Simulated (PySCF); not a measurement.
# C3H3F2NSi: core binding energies at several levels of theory

Aim: compute the core binding energies of C3H3F2NSi (`C=C(C#N)[SiH](F)F`) at several levels, and see how far they spread and what each costs.

Computed with PySCF 2.14.0, with density-fitted response routines of our own, on a single molecule in the gas phase. Atoms count from 0, in the outputs and in this text.

### 1 Starting geometry

10 atoms, charge 0, multiplicity 1; geometry from: GFN2-xTB. The atoms were then displaced at random by about 0.01 Å, so the start is not that level's minimum.

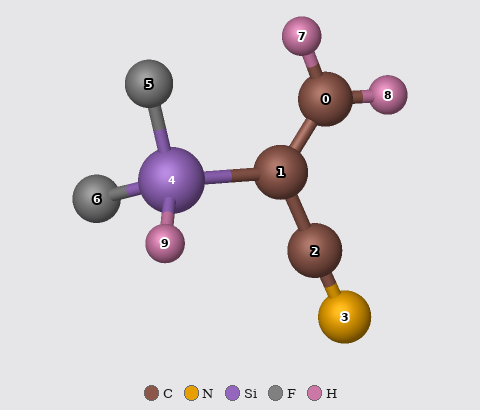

The starting geometry (carbon brown, nitrogen amber, silicon purple, fluorine grey, hydrogen pink), atoms numbered; sticks join atoms by distance.

### 2 Relaxing the molecule at PBE0-D3(BJ)/def2-SVP

What the job is given:

```
{"job": {"xc": "PBE0", "basis": "def2-SVP", "d3": "d3bj", "grid": 1, "shake": 0.01, "kind": "geom"}, "charge": 0, "multiplicity": 1}
C      0.558510     1.389730    -0.421000
C      0.439940     0.154830     0.019770
C      1.597040    -0.539260     0.386340
N      2.583440    -1.119440     0.709950
Si    -1.189270    -0.781600     0.183520
F     -2.350580     0.239070    -0.239740
F     -1.259690    -1.906190    -0.929780
H     -0.323900     1.979520    -0.710100
H      1.487110     1.921540    -0.505340
H     -1.492180    -1.359140     1.485320
```

Launch:

```sh
$ OMP_NUM_THREADS=1 python probes_run.py task.json out
```

The driver reads the jobs from task.json and runs them one after another.

The program printed:

```text
step   0  E = -659.24724088  max force = 0.075841
step   1  E = -659.25297621  max force = 0.008043
step   2  E = -659.25382058  max force = 0.003856
step   3  E = -659.25407358  max force = 0.002185
step   4  E = -659.25420659  max force = 0.002479
step   5  E = -659.25426695  max force = 0.000986
step   6  E = -659.25430414  max force = 0.000943
step   7  E = -659.25433816  max force = 0.001009
step   8  E = -659.25436420  max force = 0.001923
step   9  E = -659.25438979  max force = 0.001423
step  10  E = -659.25441381  max force = 0.000439
step  11  E = -659.25442239  max force = 0.000613
step  12  E = -659.25443163  max force = 0.000640
step  13  E = -659.25443400  max force = 0.000272
optimisation converged
```

Wall time 76 s (1 thread of Arm Neoverse V1, shared host); peak memory 0.5 GiB.

Relaxation path:

| step | energy from step 0 (eV) | largest force component (eV/Å) |
| --- | --- | --- |
| 0 | 0.0000 | 3.8999 |
| 1 | -0.1561 | 0.4136 |
| 2 | -0.1790 | 0.1983 |
| 3 | -0.1859 | 0.1124 |
| 4 | -0.1895 | 0.1275 |
| 5 | -0.1912 | 0.0507 |
| 6 | -0.1922 | 0.0485 |
| 7 | -0.1931 | 0.0519 |
| 8 | -0.1938 | 0.0989 |
| 9 | -0.1945 | 0.0732 |
| 10 | -0.1952 | 0.0226 |
| 11 | -0.1954 | 0.0315 |
| 12 | -0.1957 | 0.0329 |
| 13 | -0.1957 | 0.0140 |

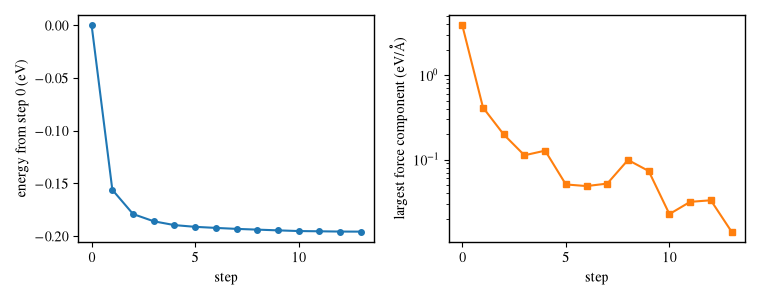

Energy and force, step by step.

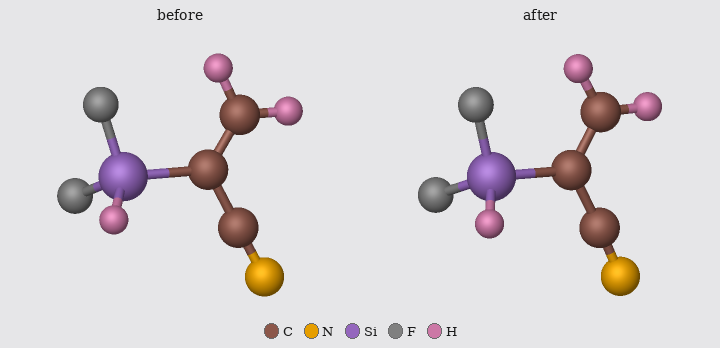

The geometry before (left) and after (right).

Distances of close pairs at the start and the end, largest changes first:

| bond | before (Å) | after (Å) | change (Å) |
| --- | --- | --- | --- |
| C1–C2 | 1.398 | 1.428 | +0.030 |
| C0–C1 | 1.317 | 1.346 | +0.030 |
| C2–N3 | 1.189 | 1.160 | -0.029 |
| Si4–F6 | 1.584 | 1.609 | +0.025 |
| C0–H8 | 1.073 | 1.094 | +0.021 |
| Si4–H9 | 1.456 | 1.475 | +0.019 |
| C1–Si4 | 1.886 | 1.867 | -0.019 |
| Si4–F5 | 1.603 | 1.613 | +0.010 |

The end geometry stands in the next job.

| at the end point | value |
| --- | --- |
| point group (found at 0.08 Å tolerance) | C1 |
| rotational constants (GHz, main isotopes) | 3.529, 1.549, 1.184 |
| dipole moment (D) | 3.08 |

### 3 X-ray photoelectron lines: SCAN, X2C

What the job is given:

```
{"job": {"kind": "xps"}, "charge": 0, "multiplicity": 1}
C      0.495833     1.391051    -0.474523
C      0.467290     0.116751    -0.041500
C      1.665874    -0.629819     0.173964
N      2.604430    -1.282128     0.373128
Si    -1.168240    -0.715304     0.304816
F     -2.293458     0.415377     0.064366
F     -1.418827    -1.886581    -0.769532
H     -0.435132     1.944115    -0.624710
H      1.437401     1.905775    -0.687546
H     -1.304578    -1.279984     1.660493
```

Level: delta-SCF UKS SCAN, pcX-2 on the ionised atom, pcseg-1 elsewhere, spin-free X2C.

The program printed:

```text
ground state, core basis on atom 0 (C), 148 functions
  cycle   1  E = -660.63043293  |g| = 7.50e-01
  cycle   2  E = -660.27629815  |g| = 1.54e+00
  cycle   3  E = -660.70897165  |g| = 3.46e-01
  cycle   4  E = -660.73620619  |g| = 9.56e-02
  cycle   5  E = -660.73799547  |g| = 3.30e-02
  cycle   6  E = -660.73823804  |g| = 9.98e-03
  cycle   7  E = -660.73825789  |g| = 4.81e-03
  cycle   8  E = -660.73826145  |g| = 1.62e-03
  cycle   9  E = -660.73826320  |g| = 4.14e-04
  E(ground) = -660.76734603 Eh
hole in C 1s of atom 0
  cycle   1  E = -649.42251556  |g| = 1.50e+00
  cycle   2  E = -647.98058075  |g| = 2.14e+00
  cycle   3  E = -649.61639848  |g| = 8.72e-01
  cycle   4  E = -649.78944459  |g| = 6.72e-01
  cycle   5  E = -649.98943356  |g| = 2.11e-01
  cycle   6  E = -650.01127975  |g| = 3.59e-02
  cycle   7  E = -650.01210030  |g| = 1.63e-02
  cycle   8  E = -650.01224369  |g| = 1.03e-02
  cycle   9  E = -650.01234420  |g| = 4.49e-03
  cycle  10  E = -650.01240215  |g| = 3.10e-03
  cycle  11  E = -650.01242633  |g| = 2.89e-03
  cycle  12  E = -650.01244113  |g| = 9.28e-04
  cycle  13  E = -650.01244308  |g| = 7.74e-04
  cycle  14  E = -650.01244291  |g| = 3.44e-04
  E(ion) = -650.04093857 Eh   <S^2> = 0.8337   hole on atom = 1.000   binding energy = 291.880 eV
ground state, core basis on atom 1 (C), 148 functions
  cycle   1  E = -660.74087117  |g| = 6.10e-02
  cycle   2  E = -660.74018781  |g| = 5.55e-02
  cycle   3  E = -660.74038564  |g| = 4.80e-02
  cycle   4  E = -660.74099626  |g| = 1.60e-02
  cycle   5  E = -660.74105423  |g| = 2.95e-03
  cycle   6  E = -660.74105711  |g| = 6.94e-04
  cycle   7  E = -660.74105807  |g| = 2.43e-04
  E(ground) = -660.77041794 Eh
hole in C 1s of atom 1
  cycle   1  E = -649.42263164  |g| = 1.52e+00
  cycle   2  E = -648.02981248  |g| = 2.26e+00
  cycle   3  E = -649.60121719  |g| = 9.32e-01
  cycle   4  E = -649.82267172  |g| = 6.03e-01
  cycle   5  E = -649.97698172  |g| = 2.11e-01
  cycle   6  E = -649.99760127  |g| = 7.15e-02
  cycle   7  E = -650.00034655  |g| = 1.45e-02
  cycle   8  E = -650.00051769  |g| = 7.35e-03
  cycle   9  E = -650.00058336  |g| = 5.21e-03
  cycle  10  E = -650.00061968  |g| = 3.78e-03
  cycle  11  E = -650.00065195  |g| = 1.59e-03
  cycle  12  E = -650.00066298  |g| = 6.85e-04
  cycle  13  E = -650.00066418  |g| = 5.20e-04
  cycle  14  E = -650.00066587  |g| = 3.09e-04
  E(ion) = -650.02942614 Eh   <S^2> = 0.8079   hole on atom = 1.000   binding energy = 292.277 eV
ground state, core basis on atom 2 (C), 148 functions
  cycle   1  E = -660.74237317  |g| = 5.94e-02
  cycle   2  E = -660.74184294  |g| = 4.97e-02
  cycle   3  E = -660.74143748  |g| = 6.42e-02
  cycle   4  E = -660.74243570  |g| = 1.25e-02
  cycle   5  E = -660.74247455  |g| = 1.57e-03
  cycle   6  E = -660.74247631  |g| = 4.94e-04
  E(ground) = -660.77320786 Eh
hole in C 1s of atom 2
  cycle   1  E = -649.43992842  |g| = 1.50e+00
  cycle   2  E = -647.10096204  |g| = 2.43e+00
  cycle   3  E = -649.67921724  |g| = 7.34e-01
  cycle   4  E = -649.61961785  |g| = 8.84e-01
  cycle   5  E = -649.95674016  |g| = 2.70e-01
  cycle   6  E = -649.97858096  |g| = 1.41e-01
  cycle   7  E = -649.98785455  |g| = 2.46e-02
  cycle   8  E = -649.98820673  |g| = 1.41e-02
  cycle   9  E = -649.98835697  |g| = 8.04e-03
  cycle  10  E = -649.98846639  |g| = 4.39e-03
  cycle  11  E = -649.98854688  |g| = 2.76e-03
  cycle  12  E = -649.98856594  |g| = 1.56e-03
  cycle  13  E = -649.98857023  |g| = 1.02e-03
  cycle  14  E = -649.98857126  |g| = 4.58e-04
  E(ion) = -650.01768419 Eh   <S^2> = 0.8254   hole on atom = 1.000   binding energy = 292.673 eV
ground state, core basis on atom 3 (N), 148 functions
  cycle   1  E = -660.75172348  |g| = 7.44e-02
  cycle   2  E = -660.75107232  |g| = 5.95e-02
  cycle   3  E = -660.75023481  |g| = 8.48e-02
  cycle   4  E = -660.75181685  |g| = 8.94e-03
  cycle   5  E = -660.75183723  |g| = 1.00e-03
  cycle   6  E = -660.75183650  |g| = 4.45e-04
  E(ground) = -660.77910960 Eh
hole in N 1s of atom 3
  cycle   1  E = -645.14434545  |g| = 1.84e+00
  cycle   2  E = -642.96711612  |g| = 2.58e+00
  cycle   3  E = -645.54799981  |g| = 7.29e-01
  cycle   4  E = -645.72029028  |g| = 4.73e-01
  cycle   5  E = -645.83036987  |g| = 2.28e-01
  cycle   6  E = -645.85236560  |g| = 8.87e-02
  cycle   7  E = -645.85660726  |g| = 1.91e-02
  cycle   8  E = -645.85684460  |g| = 1.04e-02
  cycle   9  E = -645.85692339  |g| = 6.51e-03
  cycle  10  E = -645.85698123  |g| = 3.00e-03
  cycle  11  E = -645.85699352  |g| = 1.99e-03
  cycle  12  E = -645.85699724  |g| = 1.04e-03
  cycle  13  E = -645.85699833  |g| = 2.70e-04
  E(ion) = -645.88444664 Eh   <S^2> = 0.8162   hole on atom = 1.000   binding energy = 405.304 eV
ground state, core basis on atom 4 (Si), 159 functions
  cycle   1  E = -660.85101116  |g| = 2.93e-01
  cycle   2  E = -660.85090932  |g| = 7.02e-02
  cycle   3  E = -660.84939827  |g| = 1.03e-01
  cycle   4  E = -660.85121638  |g| = 4.39e-02
  cycle   5  E = -660.85160786  |g| = 1.17e-02
  cycle   6  E = -660.85163928  |g| = 1.77e-03
  cycle   7  E = -660.85163988  |g| = 5.07e-04
  cycle   8  E = -660.85163978  |g| = 1.14e-04
  E(ground) = -660.83870547 Eh
hole in Si 1s of atom 4
  cycle   1  E = -591.82547009  |g| = 4.35e+00
  cycle   2  E = -589.67710335  |g| = 2.92e+00
  cycle   3  E = -584.54236558  |g| = 3.00e+00
  cycle   4  E = -592.48347660  |g| = 9.55e-01
  cycle   5  E = -592.60461048  |g| = 8.34e-01
  cycle   6  E = -592.82774292  |g| = 2.76e-01
  cycle   7  E = -592.85448039  |g| = 1.38e-01
  cycle   8  E = -592.86266697  |g| = 4.19e-02
  cycle   9  E = -592.86336939  |g| = 1.87e-02
  cycle  10  E = -592.86354150  |g| = 5.91e-03
  cycle  11  E = -592.86356337  |g| = 2.19e-03
  cycle  12  E = -592.86356739  |g| = 6.99e-04
  cycle  13  E = -592.86356942  |g| = 4.45e-04
  E(ion) = -592.86036804 Eh   <S^2> = 0.7521   hole on atom = 1.000   binding energy = 1849.785 eV
hole in Si 2p of atom 4
  cycle   1  E = -656.49470784  |g| = 1.24e+00
  cycle   2  E = -656.04130473  |g| = 1.38e+00
  cycle   3  E = -656.61854622  |g| = 6.24e-01
  cycle   4  E = -656.75443678  |g| = 3.37e-01
  cycle   5  E = -656.79442683  |g| = 1.56e-01
  cycle   6  E = -656.80288628  |g| = 7.77e-02
  cycle   7  E = -656.80611717  |g| = 1.67e-02
  cycle   8  E = -656.80625918  |g| = 8.41e-03
  cycle   9  E = -656.80628650  |g| = 2.57e-03
  cycle  10  E = -656.80628860  |g| = 7.79e-04
  cycle  11  E = -656.80628881  |g| = 3.49e-04
  E(ion) = -656.80521946 Eh   <S^2> = 0.7520   hole on atom = 1.003   binding energy = 109.757 eV
  2p3/2 = 109.604 eV   2p1/2 = 110.233 eV
ground state, core basis on atom 5 (F), 148 functions
  cycle   1  E = -660.78170492  |g| = 1.26e-01
  cycle   2  E = -660.78082253  |g| = 9.76e-02
  cycle   3  E = -660.78135090  |g| = 7.44e-02
  cycle   4  E = -660.78201693  |g| = 3.00e-02
  cycle   5  E = -660.78222544  |g| = 4.57e-03
  cycle   6  E = -660.78222966  |g| = 6.26e-04
  cycle   7  E = -660.78222845  |g| = 3.62e-04
  E(ground) = -660.81511622 Eh
hole in F 1s of atom 5
  cycle   1  E = -634.40452076  |g| = 2.58e+00
  cycle   2  E = -634.30083928  |g| = 2.14e+00
  cycle   3  E = -635.18165577  |g| = 5.03e-01
  cycle   4  E = -634.99963244  |g| = 7.37e-01
  cycle   5  E = -635.28497366  |g| = 1.35e-01
  cycle   6  E = -635.29248582  |g| = 6.36e-02
  cycle   7  E = -635.29376585  |g| = 2.22e-02
  cycle   8  E = -635.29399156  |g| = 6.28e-03
  cycle   9  E = -635.29400443  |g| = 4.17e-03
  cycle  10  E = -635.29401380  |g| = 6.52e-04
  cycle  11  E = -635.29401419  |g| = 2.34e-04
  E(ion) = -635.33368591 Eh   <S^2> = 0.7566   hole on atom = 1.000   binding energy = 693.385 eV
```

Wall time 48 s (1 thread of Arm Neoverse V1, shared host); peak memory 0.54 GiB.

The holes in one table. −ε is the ground-state orbital energy:

| hole | stands for | environment | ΔSCF (eV; 2p as the shell's mean) | −ε (eV) | ⟨S²⟩ |
| --- | --- | --- | --- | --- | --- |
| C1s on C0 | C0 | terminal =CH2 carbon | 291.88 | 275.6 | 0.834 |
| C1s on C1 | C1 | fully substituted alkene carbon | 292.28 | 275.6 | 0.808 |
| C1s on C2 | C2 | nitrile carbon | 292.67 | 275.2 | 0.825 |
| N1s on N3 | N3 | nitrile nitrogen | 405.30 | 386.5 | 0.816 |
| Si1s on Si4 | Si4 | silicon bonded to C, 2 F, H | 1849.78 | 1796.1 | 0.752 |
| Si2p on Si4 | Si4 | silicon bonded to C, 2 F, H | 109.81 | 98.7 | 0.752 |
| F1s on F5 | F5, F6 | fluorine bonded to Si | 693.39 | 667.3 | 0.757 |

Each hole run stands for the others of its class of like atoms.

With the spin-orbit splitting: Si4 2p3/2 109.60, 2p1/2 110.23 eV. The table gives each 2p level as the mean over the whole 2p shell (two parts 2p3/2, one part 2p1/2), which differs a little from the single hole in the log.

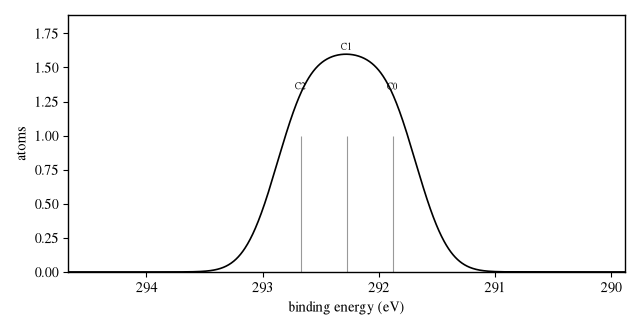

The C1s photoelectron lines, weighted by the number of atoms. Lines are broadened to a width of 0.60 eV (Gaussian).

### 4 X-ray photoelectron lines: B3LYP, X2C

The job, as its differences from that of step 3:

```diff
@@ -1,2 +1,2 @@
-{"job": {"kind": "xps"}, "charge": 0, "multiplicity": 1}
+{"job": {"kind": "xps", "xc": "B3LYP"}, "charge": 0, "multiplicity": 1}
 C      0.495833     1.391051    -0.474523
```

Level: delta-SCF UKS B3LYP, pcX-2 on the ionised atom, pcseg-1 elsewhere, spin-free X2C.

The program printed:

```text
ground state, core basis on atom 0 (C), 148 functions
  cycle   1  E = -660.78012964  |g| = 7.61e-01
  cycle   2  E = -660.47808594  |g| = 1.47e+00
  cycle   3  E = -660.87894273  |g| = 2.58e-01
  cycle   4  E = -660.89254162  |g| = 8.01e-02
  cycle   5  E = -660.89380920  |g| = 2.18e-02
  cycle   6  E = -660.89391796  |g| = 5.49e-03
  cycle   7  E = -660.89392290  |g| = 1.94e-03
  cycle   8  E = -660.89392322  |g| = 4.97e-04
  E(ground) = -660.89257916 Eh
hole in C 1s of atom 0
  cycle   1  E = -649.58332170  |g| = 1.51e+00
  cycle   2  E = -648.49521726  |g| = 2.02e+00
  cycle   3  E = -649.94005862  |g| = 6.71e-01
  cycle   4  E = -650.00037358  |g| = 5.84e-01
  cycle   5  E = -650.15315186  |g| = 1.39e-01
  cycle   6  E = -650.16224899  |g| = 2.09e-02
  cycle   7  E = -650.16253555  |g| = 8.25e-03
  cycle   8  E = -650.16257926  |g| = 4.27e-03
  cycle   9  E = -650.16260614  |g| = 2.01e-03
  cycle  10  E = -650.16262439  |g| = 1.41e-03
  cycle  11  E = -650.16262908  |g| = 6.62e-04
  cycle  12  E = -650.16262936  |g| = 2.02e-04
  E(ion) = -650.16122160 Eh   <S^2> = 0.7837   hole on atom = 1.000   binding energy = 292.015 eV
ground state, core basis on atom 1 (C), 148 functions
  cycle   1  E = -660.89598234  |g| = 4.39e-02
  cycle   2  E = -660.89574922  |g| = 3.61e-02
  cycle   3  E = -660.89586593  |g| = 2.94e-02
  cycle   4  E = -660.89605346  |g| = 8.82e-03
  cycle   5  E = -660.89607089  |g| = 1.14e-03
  cycle   6  E = -660.89607001  |g| = 1.20e-04
  E(ground) = -660.89450742 Eh
hole in C 1s of atom 1
  cycle   1  E = -649.58445050  |g| = 1.52e+00
  cycle   2  E = -648.58815237  |g| = 2.06e+00
  cycle   3  E = -649.93284068  |g| = 7.15e-01
  cycle   4  E = -650.04044441  |g| = 5.03e-01
  cycle   5  E = -650.14642365  |g| = 1.22e-01
  cycle   6  E = -650.15297663  |g| = 3.48e-02
  cycle   7  E = -650.15358827  |g| = 7.04e-03
  cycle   8  E = -650.15362668  |g| = 2.77e-03
  cycle   9  E = -650.15364441  |g| = 1.98e-03
  cycle  10  E = -650.15365067  |g| = 1.17e-03
  cycle  11  E = -650.15365676  |g| = 3.72e-04
  E(ion) = -650.15205696 Eh   <S^2> = 0.7721   hole on atom = 1.000   binding energy = 292.317 eV
ground state, core basis on atom 2 (C), 148 functions
  cycle   1  E = -660.89873458  |g| = 4.84e-02
  cycle   2  E = -660.89854039  |g| = 3.99e-02
  cycle   3  E = -660.89866439  |g| = 3.16e-02
  cycle   4  E = -660.89884676  |g| = 1.18e-02
  cycle   5  E = -660.89887977  |g| = 1.38e-03
  cycle   6  E = -660.89887885  |g| = 3.20e-04
  E(ground) = -660.89714875 Eh
hole in C 1s of atom 2
  cycle   1  E = -649.59755673  |g| = 1.51e+00
  cycle   2  E = -648.63587581  |g| = 2.01e+00
  cycle   3  E = -649.93889979  |g| = 7.04e-01
  cycle   4  E = -650.06551586  |g| = 3.81e-01
  cycle   5  E = -650.12293745  |g| = 1.45e-01
  cycle   6  E = -650.13492376  |g| = 3.44e-02
  cycle   7  E = -650.13552871  |g| = 1.33e-02
  cycle   8  E = -650.13565897  |g| = 4.53e-03
  cycle   9  E = -650.13571048  |g| = 2.77e-03
  cycle  10  E = -650.13574281  |g| = 1.93e-03
  cycle  11  E = -650.13574908  |g| = 7.85e-04
  cycle  12  E = -650.13574980  |g| = 2.47e-04
  E(ion) = -650.13400183 Eh   <S^2> = 0.7813   hole on atom = 1.000   binding energy = 292.880 eV
ground state, core basis on atom 3 (N), 148 functions
  cycle   1  E = -660.90549549  |g| = 5.98e-02
  cycle   2  E = -660.90424055  |g| = 8.28e-02
  cycle   3  E = -660.90538041  |g| = 3.88e-02
  cycle   4  E = -660.90570113  |g| = 1.28e-03
  cycle   5  E = -660.90570266  |g| = 6.96e-04
  cycle   6  E = -660.90570306  |g| = 1.16e-04
  E(ground) = -660.90401205 Eh
hole in N 1s of atom 3
  cycle   1  E = -645.30528324  |g| = 1.85e+00
  cycle   2  E = -643.86536739  |g| = 2.41e+00
  cycle   3  E = -645.81360577  |g| = 6.15e-01
  cycle   4  E = -645.93783242  |g| = 3.48e-01
  cycle   5  E = -646.00321950  |g| = 9.97e-02
  cycle   6  E = -646.00657432  |g| = 4.32e-02
  cycle   7  E = -646.00746285  |g| = 1.12e-02
  cycle   8  E = -646.00753695  |g| = 5.28e-03
  cycle   9  E = -646.00755505  |g| = 2.15e-03
  cycle  10  E = -646.00756496  |g| = 1.09e-03
  cycle  11  E = -646.00756731  |g| = 4.79e-04
  E(ion) = -646.00584651 Eh   <S^2> = 0.7774   hole on atom = 1.000   binding energy = 405.400 eV
ground state, core basis on atom 4 (Si), 159 functions
  cycle   1  E = -660.97773635  |g| = 1.74e-01
  cycle   2  E = -660.97732879  |g| = 7.98e-02
  cycle   3  E = -660.97596442  |g| = 1.07e-01
  cycle   4  E = -660.97832368  |g| = 2.37e-02
  cycle   5  E = -660.97842872  |g| = 6.04e-03
  cycle   6  E = -660.97843427  |g| = 7.34e-04
  cycle   7  E = -660.97843497  |g| = 2.57e-04
  E(ground) = -660.97766609 Eh
hole in Si 1s of atom 4
  cycle   1  E = -591.99325604  |g| = 4.39e+00
  cycle   2  E = -592.02012266  |g| = 2.17e+00
  cycle   3  E = -592.53058052  |g| = 1.06e+00
  cycle   4  E = -592.90749660  |g| = 5.77e-01
  cycle   5  E = -593.01305510  |g| = 2.72e-01
  cycle   6  E = -593.04331631  |g| = 9.85e-02
  cycle   7  E = -593.04755421  |g| = 1.82e-02
  cycle   8  E = -593.04770592  |g| = 7.81e-03
  cycle   9  E = -593.04773344  |g| = 2.06e-03
  cycle  10  E = -593.04773496  |g| = 5.32e-04
  cycle  11  E = -593.04773429  |g| = 1.84e-04
  E(ion) = -593.04698464 Eh   <S^2> = 0.7516   hole on atom = 1.000   binding energy = 1848.488 eV
hole in Si 2p of atom 4
  cycle   1  E = -656.63112049  |g| = 1.23e+00
  cycle   2  E = -656.51848366  |g| = 1.12e+00
  cycle   3  E = -656.85745297  |g| = 4.53e-01
  cycle   4  E = -656.93024651  |g| = 1.78e-01
  cycle   5  E = -656.93996350  |g| = 9.64e-02
  cycle   6  E = -656.94362718  |g| = 3.15e-02
  cycle   7  E = -656.94408846  |g| = 6.48e-03
  cycle   8  E = -656.94411065  |g| = 1.90e-03
  cycle   9  E = -656.94411180  |g| = 6.12e-04
  cycle  10  E = -656.94411102  |g| = 2.37e-04
  E(ion) = -656.94334552 Eh   <S^2> = 0.7521   hole on atom = 1.003   binding energy = 109.779 eV
  2p3/2 = 109.630 eV   2p1/2 = 110.256 eV
ground state, core basis on atom 5 (F), 148 functions
  cycle   1  E = -660.94432749  |g| = 8.64e-02
  cycle   2  E = -660.94406611  |g| = 5.85e-02
  cycle   3  E = -660.94428418  |g| = 4.37e-02
  cycle   4  E = -660.94454924  |g| = 1.39e-02
  cycle   5  E = -660.94459189  |g| = 2.70e-03
  cycle   6  E = -660.94459108  |g| = 2.06e-04
  E(ground) = -660.94400546 Eh
hole in F 1s of atom 5
  cycle   1  E = -634.57769252  |g| = 2.60e+00
  cycle   2  E = -634.63325822  |g| = 2.08e+00
  cycle   3  E = -635.44186771  |g| = 3.14e-01
  cycle   4  E = -635.40445642  |g| = 3.92e-01
  cycle   5  E = -635.47250538  |g| = 6.76e-02
  cycle   6  E = -635.47437773  |g| = 2.21e-02
  cycle   7  E = -635.47454495  |g| = 6.23e-03
  cycle   8  E = -635.47456393  |g| = 1.63e-03
  cycle   9  E = -635.47456557  |g| = 7.89e-04
  cycle  10  E = -635.47456566  |g| = 1.37e-04
  E(ion) = -635.47482494 Eh   <S^2> = 0.7544   hole on atom = 1.000   binding energy = 693.052 eV
```

Wall time 61 s (1 thread of Arm Neoverse V1, shared host); peak memory 0.66 GiB.

Binding energies by hole, beside the orbital energy of the ground state; the difference holds orbital relaxation and, for a density functional, its self-interaction error:

| hole | stands for | environment | ΔSCF (eV; 2p as the shell's mean) | −ε (eV) | ⟨S²⟩ |
| --- | --- | --- | --- | --- | --- |
| C1s on C0 | C0 | terminal =CH2 carbon | 292.02 | 278.9 | 0.784 |
| C1s on C1 | C1 | fully substituted alkene carbon | 292.32 | 278.9 | 0.772 |
| C1s on C2 | C2 | nitrile carbon | 292.88 | 278.6 | 0.781 |
| N1s on N3 | N3 | nitrile nitrogen | 405.40 | 390.4 | 0.777 |
| Si1s on Si4 | Si4 | silicon bonded to C, 2 F, H | 1848.49 | 1805.5 | 0.752 |
| Si2p on Si4 | Si4 | silicon bonded to C, 2 F, H | 109.84 | 101.2 | 0.752 |
| F1s on F5 | F5, F6 | fluorine bonded to Si | 693.05 | 672.8 | 0.754 |

Each hole run stands for the others of its class of like atoms.

With the spin-orbit splitting: Si4 2p3/2 109.63, 2p1/2 110.26 eV. The table gives each 2p level as the mean over the whole 2p shell (two parts 2p3/2, one part 2p1/2), which differs a little from the single hole in the log.

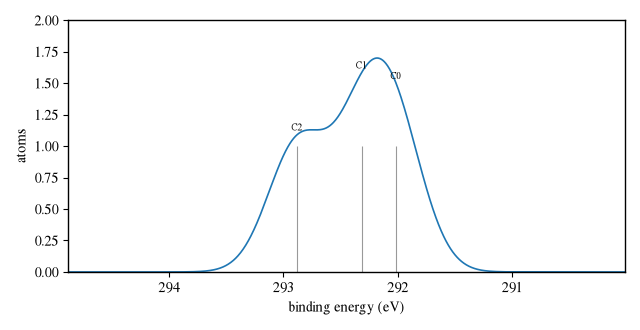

The C1s photoelectron lines, weighted by the number of atoms. Lines are broadened to a width of 0.60 eV (Gaussian).

(Continued in part 2 of 4.)
